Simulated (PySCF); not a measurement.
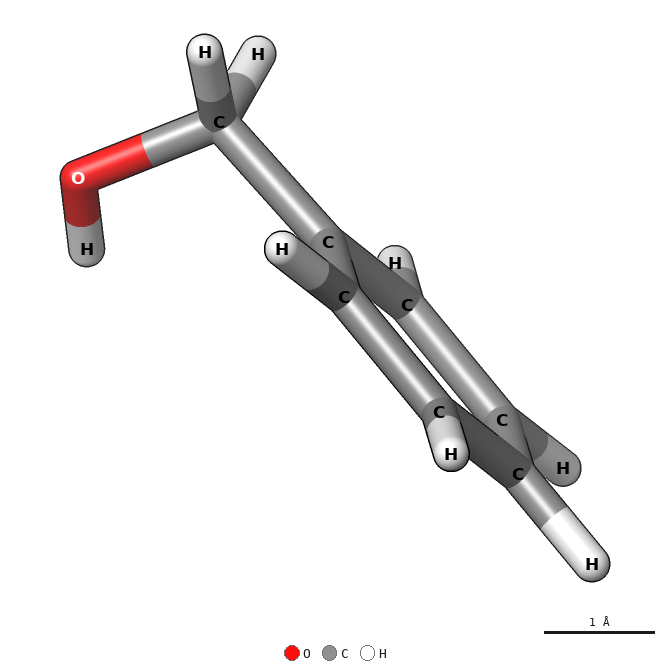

Stick drawing of a structure. Every bond is drawn as one stick, whatever its order.

The computed structure is the end point of a GFN2-xTB optimisation. No frequency run is at hand to confirm it as a minimum.

What is the molecular formula?

Answer. C₇H₈O, 16 atoms: 7 carbon, 8 hydrogen and 1 oxygen.

Count the bonded pairs by element.

Answer. 7 C–C, 7 C–H, 1 C–O, 1 O–H.

Does it have rings?

Answer. Independent rings (smallest set): 1 of 6 members, 1 of them aromatic.

Name functional groups in it.

Answer. Among them: alcohol.

More results for the same structure follow; atom numbers are the same in all pictures, views and colours differ.

### Geometry

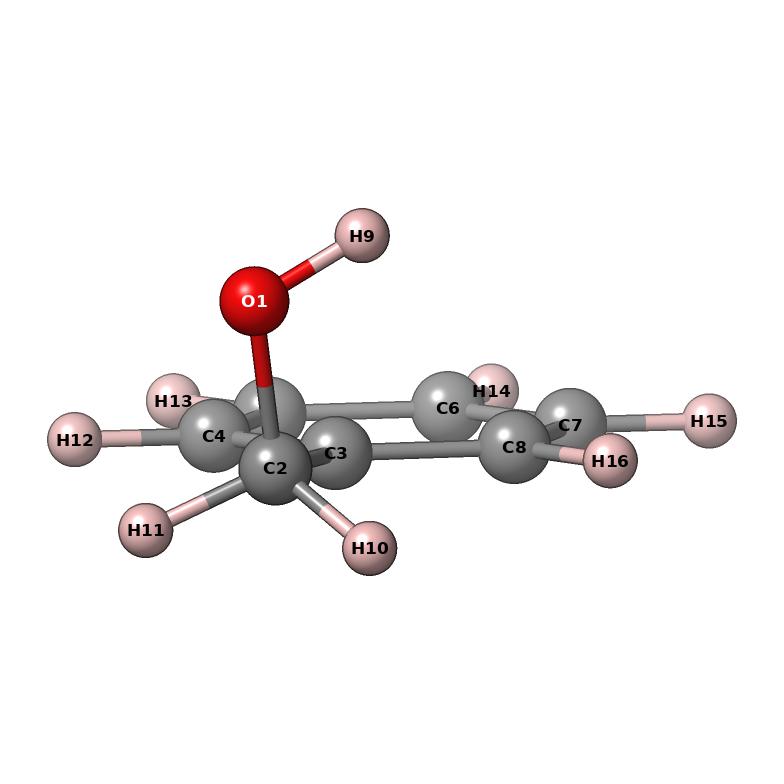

C3 lies behind C2. The molecule seen a little off the C2–C3 bond, C2 in front. Depth is shown by fading: the farther an atom, the more it takes the colour of the background. No frequency run is at hand to confirm it as a minimum.

What is the torsion angle O1–C2–C3–C4? The sign is positive where the front bond must turn clockwise to cover the back bond.

Answer. −88°, about perpendicular.

### Dipole moment

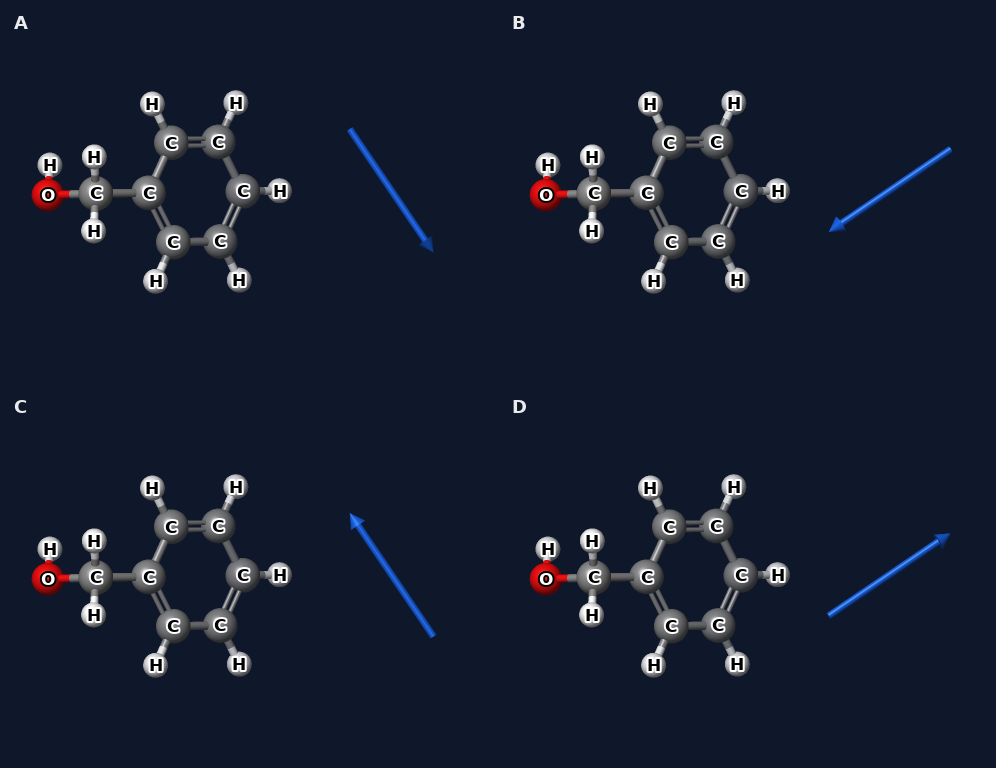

The same molecule four times, each with an arrow. No frequency run is at hand to confirm it as a minimum. Properties computed with PBE0/def2-SVPD, gas phase (PySCF 2.14.0).

Which arrow points along the dipole moment, from the negative to the positive end?

Answer. D. The dipole moment is 1.71 D.

### Excitation

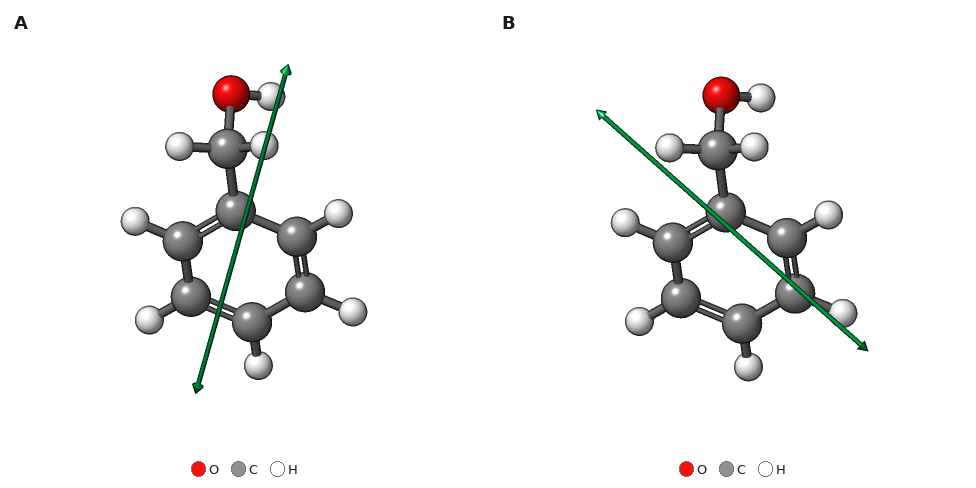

The double arrows show the directions of two transition dipoles from the ground state (lengths mean nothing). No frequency run is at hand to confirm it as a minimum. Level of theory: TDDFT PBE0/def2-SVPD, vertical, gas phase, core orbitals frozen in the response (PySCF 2.14.0).

One belongs to singlet state 4 and one to singlet state 5. Which is which?

Answer. A: state 5, 6.90 eV (180 nm), oscillator strength 0.25, mainly HOMO → LUMO+2 (weight 0.61).
B: state 4, 6.52 eV (190 nm), oscillator strength 0.023, mainly HOMO−2 → LUMO+1 (weight 0.85).

### Polarisability

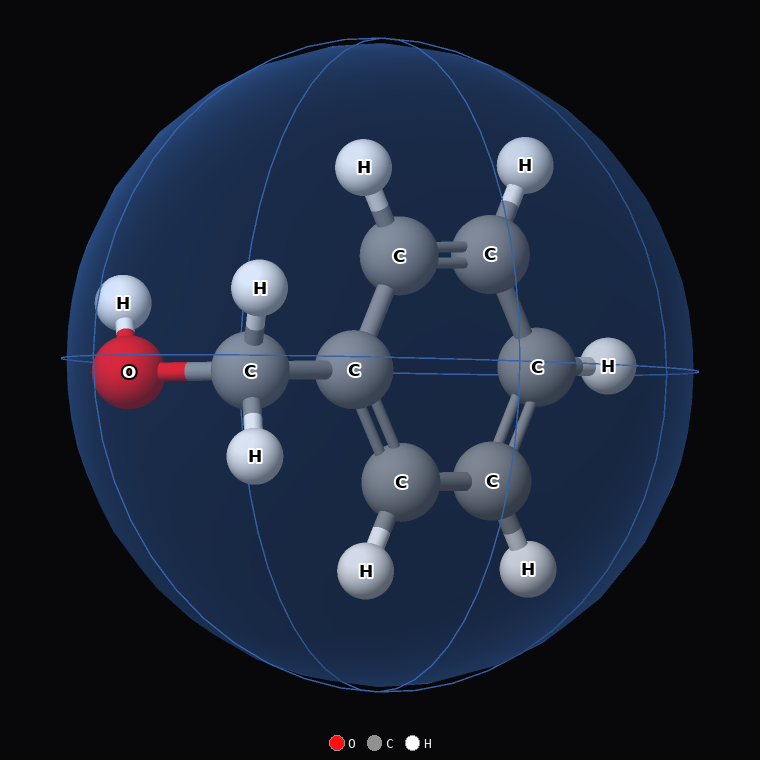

The ellipsoid shows the static dipole polarisability: its half-axes are proportional to the principal values. No frequency run is at hand to confirm it as a minimum. Level of theory: PBE0/def2-SVPD (PySCF 2.14.0).

Give the principal values, the mean and the anisotropy.

Answer. Principal values 57.2, 89.2, 104.9 bohr³; mean 83.8 bohr³ (12.42 Å³); anisotropy 42.1 bohr³, so the longest axis is 1.83 times the shortest.

Run time: the TDDFT PBE0/def2-SVPD run behind this (16 atoms in its input) took 43 s of wall time on one thread (processor not recorded).
